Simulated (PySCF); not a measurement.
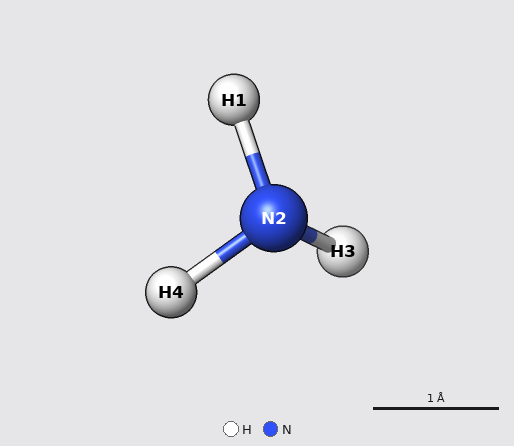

The computed structure is the end point of a PBE0-D4/def2-TZVP optimisation. No frequency run is at hand to confirm it as a minimum.

Which atoms are bonded, and how long are the bonds?

| bond | length (Å) |
| --- | --- |
| H1–N2 | 1.013 |
| N2–H3 | 1.013 |
| N2–H4 | 1.013 |

The PBE0-D4/def2-TZVP relaxation behind this (4 atoms in its input) took 1.9 s (wall time) on 4 threads of Arm Neoverse V2. The host was shared with other jobs, which can slow a run.
